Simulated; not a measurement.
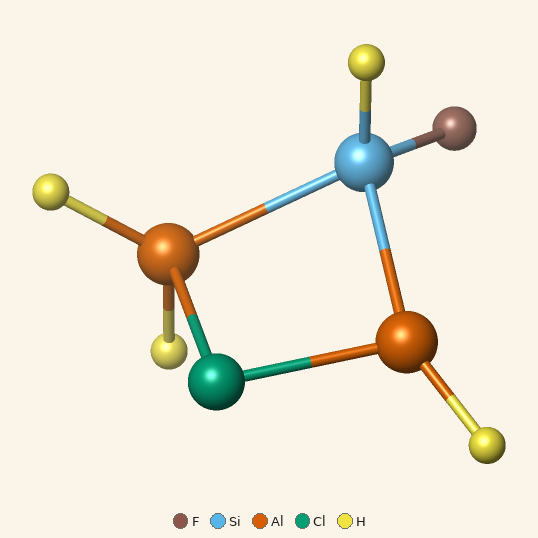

Rendered structure (ball-and-stick style). Every bond is drawn as one stick, whatever its order.

The computed structure is the end point of a PBE0-D4/def2-TZVP optimisation.

Description:

Formula Al2ClFH4Si. This geometry has C1 symmetry. Coordination, clear cases only: 1 Cl bent.

More results for the same structure follow; atom numbers are the same in all pictures, views and colours differ.

### Geometry

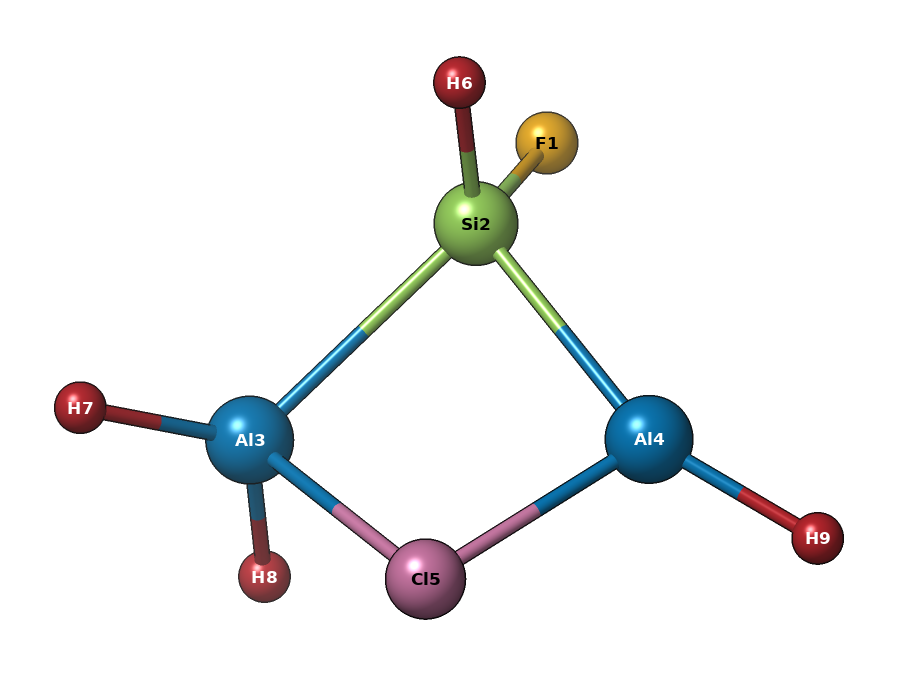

Atoms carry their numbers in the input.

Which atoms are bonded, and how long are the bonds?

```json
{"bond": "F1–Si2", "length (Å)": "1.614"}
{"bond": "Si2–Al3", "length (Å)": "2.485"}
{"bond": "Si2–Al4", "length (Å)": "2.434"}
{"bond": "Si2–H6", "length (Å)": "1.495"}
{"bond": "Al3–Cl5", "length (Å)": "2.507"}
{"bond": "Al3–H7", "length (Å)": "1.586"}
{"bond": "Al3–H8", "length (Å)": "1.589"}
{"bond": "Al4–Cl5", "length (Å)": "2.218"}
{"bond": "Al4–H9", "length (Å)": "1.582"}
```

### Charges

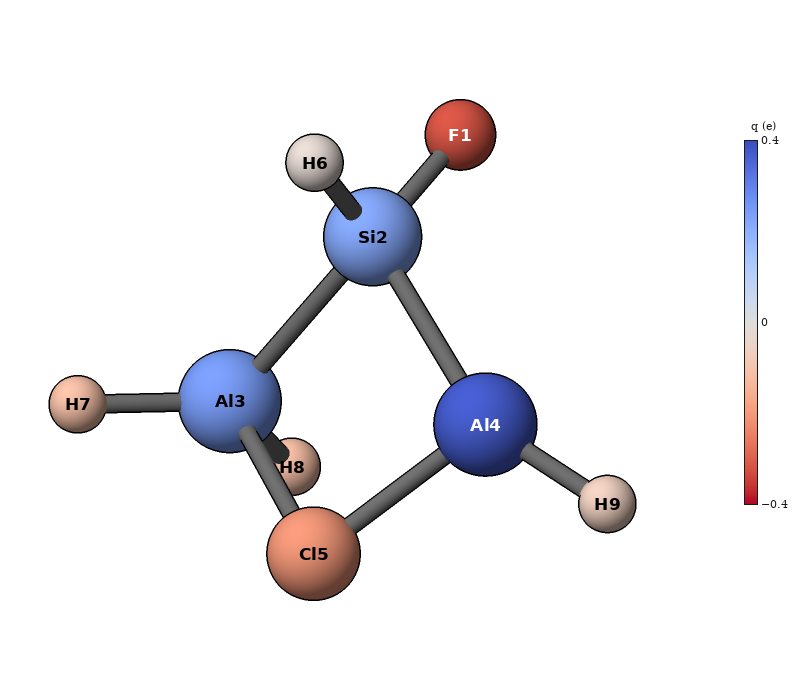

Atoms are coloured by their Mulliken charges. Properties computed with RKS PBE0-D4/def2-TZVP.

Which atom carries the highest charge (most positive or least negative)?

Al4 (0.37 e).

And the lowest?

F1 (−0.31 e).

Give the Mulliken charges atom by atom.

```tsv
atom	value (e)
F1	−0.31
Si2	0.22
Al3	0.24
Al4	0.37
Cl5	−0.20
H6	−0.02
H7	−0.11
H8	−0.11
H9	−0.06
```

### Vibrations

Harmonic vibrations computed with RKS PBE0-D4/def2-TZVP at a stationary point of the same level.

List the wavenumbers.

21 modes: 40, 132, 162, 188, 193, 325, 356, 386, 396, 422, 434, 538, 606, 636, 736, 786, 865, 1904, 1921, 1935, 2165 cm⁻¹.

### Levels of theory compared

Program: an electronic-structure code.

At this fixed geometry, give HOMO energy (eV), HOMO–LUMO gap (eV), dipole (D) at these levels: B3LYP-D4/def2-TZVPP; PBE-D4/def2-TZVPP; r2SCAN-D4/def2-TZVPP; ωB97M-V/def2-TZVPP.

| level | HOMO energy (eV) | HOMO–LUMO gap (eV) | dipole (D) |
| --- | --- | --- | --- |
| B3LYP-D4/def2-TZVPP | −6.67 | 3.99 | 2.46 |
| PBE-D4/def2-TZVPP | −5.87 | 2.61 | 2.33 |
| r2SCAN-D4/def2-TZVPP | −6.07 | 2.98 | 2.47 |
| ωB97M-V/def2-TZVPP | −8.71 | 7.89 | 2.49 |

Mulliken values depend strongly on the basis set and can even reverse the polarity of a bond.

Wall time of the runs with 9 atoms in the input: PBE-D4/def2-TZVPP single point, 3.3 s; B3LYP-D4/def2-TZVPP single point, 7 s; r2SCAN-D4/def2-TZVPP single point, 7 s; wB97M-V/def2-TZVPP single point, 16 s; PBE0-D4/def2-TZVP relaxation, 39 s; PBE0-D4/def2-TZVP vibrational analysis, 2.7 min. They ran on 4 threads of Arm Neoverse V2. Launch command: `dft run in.yaml --threads 4 --pin off --events-out ev --progress --plain --max-ram 10444MiB`. This isn't a like-for-like benchmark. The hosts were shared, so the times are rough. The program was a development build.
